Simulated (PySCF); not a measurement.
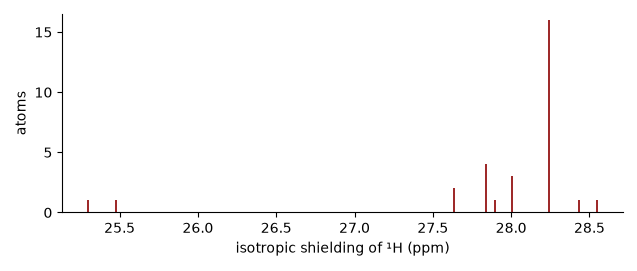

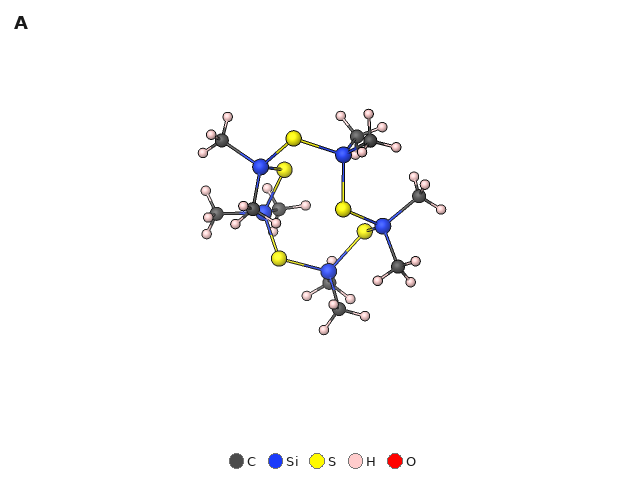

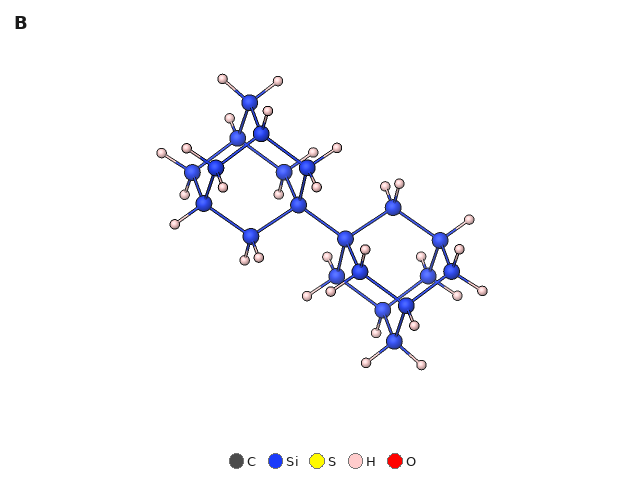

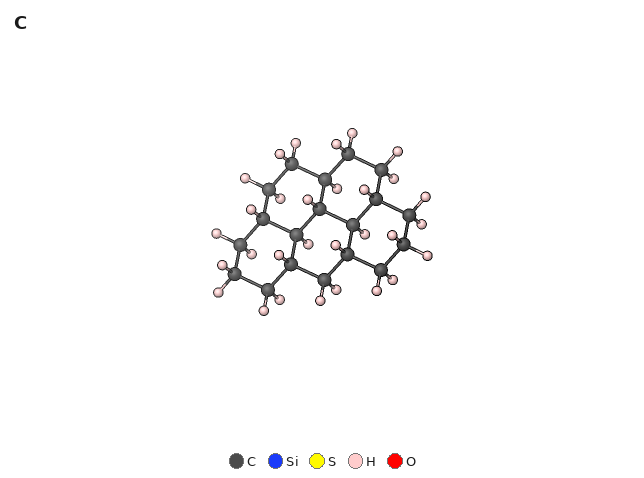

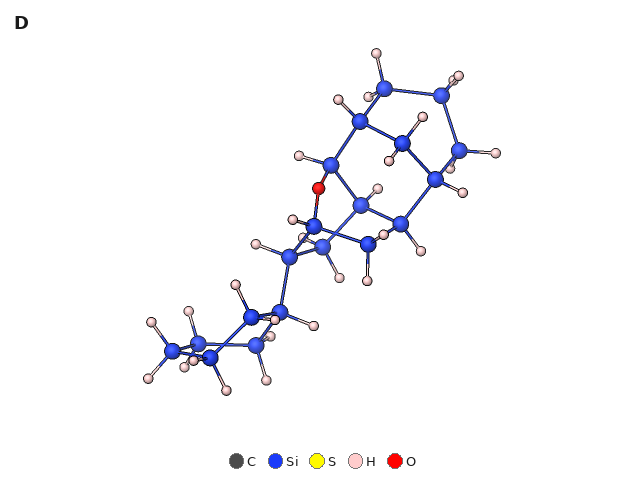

The sticks are computed shieldings of one of the molecules, for one fixed geometry (GFN2-xTB) without averaging over rotations. Low shielding means a high chemical shift. Method: GIAO KT3/pcSseg-1 NMR shielding, non-relativistic, gas phase (PySCF 2.14.0).

Question: Match the spectrum to a structure.

Answer: D, `O1[Si@H]2[Si@@H]3[SiH2][SiH2][SiH2][Si@@H]([SiH2]3)[Si@H]3[SiH2][Si@@H]1[Si@H]([SiH]1[SiH2][SiH2][SiH2][SiH2][SiH2]1)[SiH2][Si@@H]23`. Its 30 H atoms give lines at 25.30, 25.48, 27.63 (2 atoms), 27.84 (4 atoms), 27.90, 28.01 (3 atoms), 28.24 (16 atoms), 28.43, 28.55 ppm.

The geometry is semi-empirical. Around Si such bond lengths and angles can be off by a tenth of an ångström or more and by several degrees, and values that hang on the shape move with them.

Run times: 4 timed runs behind this (KT3/pcSseg-1 NMR shielding; inputs of 49 to 50 atoms) needed 21 s to 1.8 min of wall time each, on 1 to 4 threads of various Arm Neoverse and Intel Xeon processors. The hosts were shared with other jobs, which can slow a run.
